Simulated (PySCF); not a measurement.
# Geometry relaxation, with input and output: C3H4Si (part 5 of 5)

The same run, continued: C3H4Si, multiplicity 3, SMILES C#C[C][SiH3]; HF/6-31G*, UHF (PySCF 2.14.0). The geometry comes from this level: GFN2-xTB.

Geometry of the input (Å):
```
C  0.0789  1.4717  -2.2565
C  0.0534  0.7868  -1.2116
C  0.0292  0.0838  -0.1393
Si -0.0482  -0.9041  1.3859
H  0.0919  2.0482  -3.1317
H  -0.7742  -0.1424  2.4095
H  1.3193  -1.1822  1.8410
H  -0.7503  -2.1619  1.1026
```

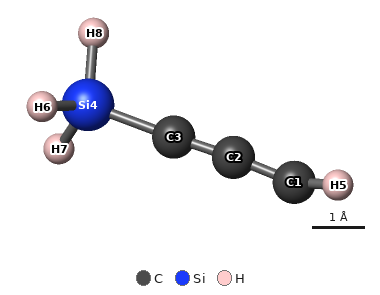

Figure 1. The geometry at step 31 of the log (ball-and-stick view, seen at a tilt; atoms are numbered from 1 in the order of the input).

Trajectory as extended XYZ, continued:
```
8
Properties=species:S:1:pos:R:3:forces:R:3 step=30 energy=-11013.31461
C     0.2719    1.4544   -2.3215    0.0002  -0.0002   0.0007
C     0.1018    0.7817   -1.2260   -0.0003   0.0006  -0.0013
C     0.0788    0.0795   -0.1557    0.0001  -0.0003   0.0007
Si   -0.0549   -0.9010    1.3836    0.0001   0.0002  -0.0004
H    -0.1274    2.0826   -3.0795   -0.0001  -0.0003   0.0003
H    -0.7940   -0.1311    2.3990    0.0000  -0.0001   0.0000
H     1.2942   -1.2068    1.8889   -0.0001   0.0000   0.0000
H    -0.7705   -2.1594    1.1113    0.0000   0.0001   0.0000
8
Properties=species:S:1:pos:R:3:forces:R:3 step=31 energy=-11013.31461
C     0.2719    1.4544   -2.3215    0.0001   0.0001   0.0003
C     0.1018    0.7818   -1.2260   -0.0001   0.0001  -0.0005
C     0.0788    0.0798   -0.1555    0.0000  -0.0002   0.0002
Si   -0.0549   -0.9010    1.3837    0.0000   0.0001  -0.0001
H    -0.1274    2.0823   -3.0796    0.0000  -0.0002   0.0001
H    -0.7939   -0.1312    2.3991    0.0000   0.0000   0.0000
H     1.2942   -1.2069    1.8888    0.0000   0.0000   0.0000
H    -0.7705   -2.1593    1.1111    0.0000   0.0000   0.0000
8
Properties=species:S:1:pos:R:3:forces:R:3 step=32 energy=-11013.31461
C     0.2720    1.4544   -2.3215    0.0000   0.0002   0.0001
C     0.1018    0.7818   -1.2260    0.0000  -0.0001   0.0000
C     0.0788    0.0798   -0.1555    0.0000   0.0000  -0.0001
Si   -0.0549   -0.9010    1.3836    0.0000   0.0000   0.0001
H    -0.1274    2.0823   -3.0796    0.0000  -0.0001  -0.0001
H    -0.7939   -0.1312    2.3991    0.0000   0.0000   0.0000
H     1.2942   -1.2069    1.8888    0.0000   0.0000   0.0000
H    -0.7705   -2.1593    1.1111    0.0000   0.0000   0.0000
```

Summary:

| quantity | value |
| --- | --- |
| outcome | converged |
| total energy | −404.731847 hartree |
| basis functions | 68 |
| ⟨S²⟩ | 2.417 |
| dipole moment | 0.52 D |
| hardware | 1 thread of Arm Neoverse V1, 24 GiB of memory available, shared host |
| wall time | 2.2 min |
| peak memory | 0.17 GiB |

Notes:

Also noted for this run: spin contamination. ⟨S²⟩ is 2.42 against 2.00 for a pure state: the solution is spin-contaminated.
